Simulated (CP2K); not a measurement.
**BLYP-D3(BJ)/DZVP-MOLOPT-SR-GTH (core potential) run of CH4S2 (methyl hydrodisulfide)**

What is the vertical singlet–triplet gap of CH4S2 (methyl hydrodisulfide) at BLYP-D3(BJ)/DZVP-MOLOPT-SR-GTH (core potential)? 

Program for the calculation: CP2K 2026.2.

3 further runs of the same task are left out: 3 set aside as unsound or not needed.

**1. The structure to begin with**

CH4S2: 7 atoms, total charge 0, spin state singlet. As SMILES, `CSS`. The coordinates come from a PBE0-D4/def2-TZVP relaxation. This is one conformer, not always the lowest.

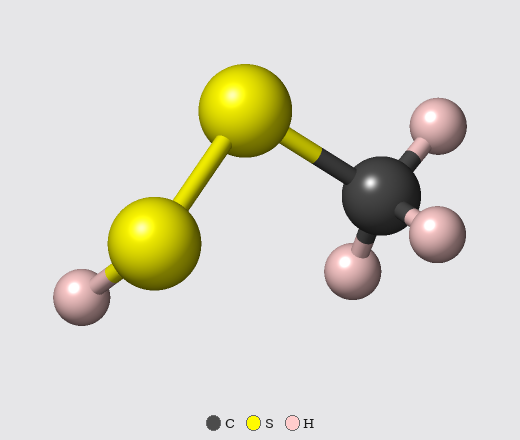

Viewed from a chosen angle; carbon dark grey, sulfur yellow, hydrogen pink.

**2. The energy at BLYP-D3(BJ)/DZVP-MOLOPT-SR-GTH (core potential)**

molecule.inp reads:

```
&GLOBAL
    PROJECT molecule
    RUN_TYPE ENERGY
    PRINT_LEVEL MEDIUM
&END GLOBAL
&FORCE_EVAL
    METHOD QS
    &DFT
        BASIS_SET_FILE_NAME BASIS_MOLOPT
        POTENTIAL_FILE_NAME GTH_POTENTIALS
        &QS
            METHOD GPW
            EPS_DEFAULT 1.0E-10
        &END QS
        &MGRID
            CUTOFF 400
            REL_CUTOFF 50
            NGRIDS 4
        &END MGRID
        &POISSON
            PERIODIC NONE
            POISSON_SOLVER MULTIPOLE
        &END POISSON
        &SCF
            SCF_GUESS ATOMIC
            EPS_SCF 1.0E-06
            MAX_SCF 80
            ADDED_MOS 3
            &DIAGONALIZATION
                ALGORITHM STANDARD
            &END DIAGONALIZATION
            &MIXING
                METHOD DIRECT_P_MIXING
                ALPHA 0.4
            &END MIXING
        &END SCF
        &XC
            &XC_FUNCTIONAL BLYP
            &END XC_FUNCTIONAL
            &VDW_POTENTIAL
                POTENTIAL_TYPE PAIR_POTENTIAL
                &PAIR_POTENTIAL
                    TYPE DFTD3(BJ)
                    PARAMETER_FILE_NAME dftd3.dat
                    REFERENCE_FUNCTIONAL BLYP
                    R_CUTOFF 15
                &END PAIR_POTENTIAL
            &END VDW_POTENTIAL
        &END XC
        &PRINT
            &MOMENTS
                PERIODIC F
                REFERENCE COM
                MAX_MOMENT 1
            &END MOMENTS
            &MO ON
                ENERGIES T
                OCCUPATION_NUMBERS T
                NDIGITS 6
                &EACH
                    QS_SCF 0
                &END EACH
                ADD_LAST NUMERIC
            &END MO
            &HIRSHFELD OFF
            &END HIRSHFELD
        &END PRINT
    &END DFT
    &SUBSYS
        &CELL
            ABC 10.5 10.1 9.2
            PERIODIC NONE
        &END CELL
        &COORD
            SCALED T
            C    0.40991429   0.59287129   0.47198370
            S    0.52119048   0.57132673   0.61927717
            S    0.66673333   0.46979208   0.52440761
            H    0.37060000   0.49815842   0.43724457
            H    0.45490476   0.64319802   0.38072283
            H    0.33326667   0.65477228   0.51484239
            H    0.62375238   0.34522772   0.54405978
        &END COORD
        &KIND C
            BASIS_SET DZVP-MOLOPT-SR-GTH-q4
            POTENTIAL GTH-BLYP-q4
        &END KIND
        &KIND S
            BASIS_SET DZVP-MOLOPT-SR-GTH-q6
            POTENTIAL GTH-BLYP-q6
        &END KIND
        &KIND H
            BASIS_SET DZVP-MOLOPT-SR-GTH-q1
            POTENTIAL GTH-BLYP-q1
        &END KIND
    &END SUBSYS
&END FORCE_EVAL
```

On the command line:

```bash
$ OMP_NUM_THREADS=1 cp2k.psmp -i molecule.inp -o molecule.out
```

Output:

```text
CP2K| version string:                                       CP2K version 2026.2
[...]
 GLOBAL| Method name                                                        CP2K
[...]
 GLOBAL| Run type                                                         ENERGY
[...]
 DFT| Spin restricted Kohn-Sham (RKS) calculation                            RKS
 DFT| Multiplicity                                                             1
[...]
 DFT| Charge                                                                   0
[...]
 FUNCTIONAL| BECKE88:
 FUNCTIONAL| LYP:
[...]
 QS| Method:                                                                 GPW
[...]
 QS| Density cutoff [a.u.]:                                                200.0
[...]
 QS| Relative density cutoff [a.u.]:                                        25.0
[...]
                             - Atoms:                                          7
[...]
                             - Spherical basis functions:                     59
[...]
 Number of electrons:                                                         20
[...]
     1 P_Mix/Diag. 0.40E+00    0.7     0.88210841       -27.8526828996 -2.79E+01
[...]
    13 DIIS/Diag.  0.57E-06    0.7     0.00000061       -28.3640229353 -1.50E-12
  *** SCF run converged in    13 steps ***
[...]
  Overlap energy of the core charge distribution:               0.00000100541549
  Self energy of the core charge distribution:                -67.35199205445117
  Core Hamiltonian energy:                                     17.19528330473167
  Hartree energy:                                              29.39514892968285
  Exchange-correlation energy:                                 -7.59037298227812
  Dispersion energy:                                           -0.01209113843053
  Total energy:                                               -28.36402293532981
[...]
                     Mulliken Population Analysis
 #  Atom  Element  Kind  Atomic population                           Net charge
       1     C        1          4.281730                             -0.281730
       2     S        2          5.925787                              0.074213
       3     S        2          6.053715                             -0.053715
       4     H        3          0.925555                              0.074445
       5     H        3          0.924922                              0.075078
       6     H        3          0.924319                              0.075681
       7     H        3          0.963973                              0.036027
 # Total charge                             20.000000                 -0.000000
[...]
  Dipole moment [Debye]
    X= -0.1164006E+01 Y= -0.4671171E+00 Z= -0.7875800E+00  Total=      1.4810101
 ENERGY| Total FORCE_EVAL ( QS ) energy [hartree]            -28.364022935329810
[...]
```

Wall time 11 s (1 thread of Arm Neoverse V2, shared host); peak memory 0.81 GiB.

**3. The triplet at the same level**

mol.inp reads:

```
&FORCE_EVAL
    METHOD Quickstep
    &DFT
        BASIS_SET_FILE_NAME BASIS_MOLOPT
        POTENTIAL_FILE_NAME GTH_POTENTIALS
        MULTIPLICITY 3
        UKS T
        &QS
            METHOD GPW
            EPS_DEFAULT 1.0E-10
        &END QS
        &MGRID
            CUTOFF 400
            REL_CUTOFF 50
            NGRIDS 4
        &END MGRID
        &POISSON
            PERIODIC NONE
            POISSON_SOLVER MULTIPOLE
        &END POISSON
        &SCF
            SCF_GUESS ATOMIC
            EPS_SCF 1.0E-06
            MAX_SCF 40
            &OT
                MINIMIZER DIIS
                PRECONDITIONER FULL_SINGLE_INVERSE
            &END OT
            &OUTER_SCF
                EPS_SCF 1.0E-06
                MAX_SCF 8
            &END OUTER_SCF
        &END SCF
        &XC
            &XC_FUNCTIONAL BLYP
            &END XC_FUNCTIONAL
            &VDW_POTENTIAL
                POTENTIAL_TYPE PAIR_POTENTIAL
                &PAIR_POTENTIAL
                    TYPE DFTD3(BJ)
                    PARAMETER_FILE_NAME dftd3.dat
                    REFERENCE_FUNCTIONAL BLYP
                    R_CUTOFF 15
                &END PAIR_POTENTIAL
            &END VDW_POTENTIAL
        &END XC
        &PRINT
            &MOMENTS
                PERIODIC F
                REFERENCE COM
                MAX_MOMENT 1
            &END MOMENTS
            &MO_CUBES
                NLUMO 3
                NHOMO -1
                WRITE_CUBE F
            &END MO_CUBES
            &HIRSHFELD OFF
            &END HIRSHFELD
        &END PRINT
    &END DFT
    &SUBSYS
        &CELL
            ABC 10.5 10.1 9.2
            PERIODIC NONE
        &END CELL
        &COORD
            C     -0.757700     0.531000    -0.254500
            S      0.410700     0.313400     1.100600
            S      1.938900    -0.712100     0.227800
            H     -1.170500    -0.425600    -0.574100
            H     -0.285300     1.039300    -1.094100
            H     -1.562500     1.156200     0.139800
            H      1.487600    -1.970200     0.408600
        &END COORD
        &TOPOLOGY
            &CENTER_COORDINATES
            &END CENTER_COORDINATES
        &END TOPOLOGY
        &KIND C
            BASIS_SET DZVP-MOLOPT-SR-GTH-q4
            POTENTIAL GTH-BLYP-q4
        &END KIND
        &KIND S
            BASIS_SET DZVP-MOLOPT-SR-GTH-q6
            POTENTIAL GTH-BLYP-q6
        &END KIND
        &KIND H
            BASIS_SET DZVP-MOLOPT-SR-GTH-q1
            POTENTIAL GTH-BLYP-q1
        &END KIND
    &END SUBSYS
&END FORCE_EVAL

&GLOBAL
    PROJECT_NAME mol
    RUN_TYPE ENERGY
    PRINT_LEVEL MEDIUM
&END GLOBAL
```

On the command line:

```bash
$ OMP_NUM_THREADS=1 cp2k.psmp -i mol.inp -o mol.out
```

Output, cut to the lines that bear on the results:

```text
CP2K| version string:                                       CP2K version 2026.2
[...]
 GLOBAL| Method name                                                        CP2K
[...]
 GLOBAL| Run type                                                         ENERGY
[...]
 DFT| Spin unrestricted (spin-polarized) Kohn-Sham calculation               UKS
 DFT| Multiplicity                                                             3
[...]
 DFT| Charge                                                                   0
[...]
 FUNCTIONAL| BECKE88:
 FUNCTIONAL| LYP:
[...]
 QS| Method:                                                                 GPW
[...]
 QS| Density cutoff [a.u.]:                                                200.0
[...]
 QS| Relative density cutoff [a.u.]:                                        25.0
[...]
                             - Atoms:                                          7
[...]
                             - Spherical basis functions:                     59
[...]
 Number of electrons:                                                         11
[...]
     1 OT DIIS     0.80E-01    1.4     0.08081229       -26.8430050385 -2.68E+01
[...]
    19 OT DIIS     0.80E-01    1.5     0.00000081       -28.2196768572 -2.31E-10
  *** SCF run converged in    19 steps ***
[...]
  Overlap energy of the core charge distribution:               0.00000100541516
  Self energy of the core charge distribution:                -67.35199205445117
  Core Hamiltonian energy:                                     17.42098673049571
  Hartree energy:                                              29.32504128192726
  Exchange-correlation energy:                                 -7.60162268221459
  Dispersion energy:                                           -0.01209113832303
  Total energy:                                               -28.21967685715067
[...]
                     Mulliken Population Analysis
 #  Atom  Element  Kind  Atomic population (alpha,beta) Net charge  Spin moment
       1     C        1         2.134457     2.130861    -0.265317     0.003596
       2     S        2         3.472792     2.377761     0.149447     1.095031
       3     S        2         3.482197     2.675165    -0.157362     0.807032
[...]
  Dipole moment [Debye]
    X= -0.2076955E+01 Y= -0.7790617E-01 Z= -0.6255917E+00  Total=      2.1705246
[...]
 HOMO - LUMO gap [eV] :    0.226105
 ENERGY| Total FORCE_EVAL ( QS ) energy [hartree]            -28.219676857150670
[...]
```

It took 89 s on 1 thread of Arm Neoverse V2, shared host; peak memory 1 GiB.

**4. Summary of results**

Level: BLYP-D3(BJ)/DZVP-MOLOPT-SR-GTH (core potential).

| quantity | value |
| --- | --- |
| singlet: total energy | -28.36402 Eh |
| singlet: dipole moment | 1.48 D |
| singlet: HOMO energy | -5.22 eV |
| singlet: LUMO energy | -1.04 eV |
| singlet: HOMO–LUMO gap | 4.19 eV |
| singlet: dispersion energy | -31.75 kJ/mol |
| triplet: total energy | -28.21968 Eh |
| triplet: dipole moment | 2.17 D |
| triplet: HOMO energy (highest over α and β) | -1.39 eV |
| triplet: dispersion energy | -31.75 kJ/mol |
| triplet: ⟨S²⟩ | 2.005 |
| vertical energy of the triplet above the singlet | 3.928 eV |

What this shows: At this shape the triplet lies 3.93 eV (379 kJ/mol) above the singlet.
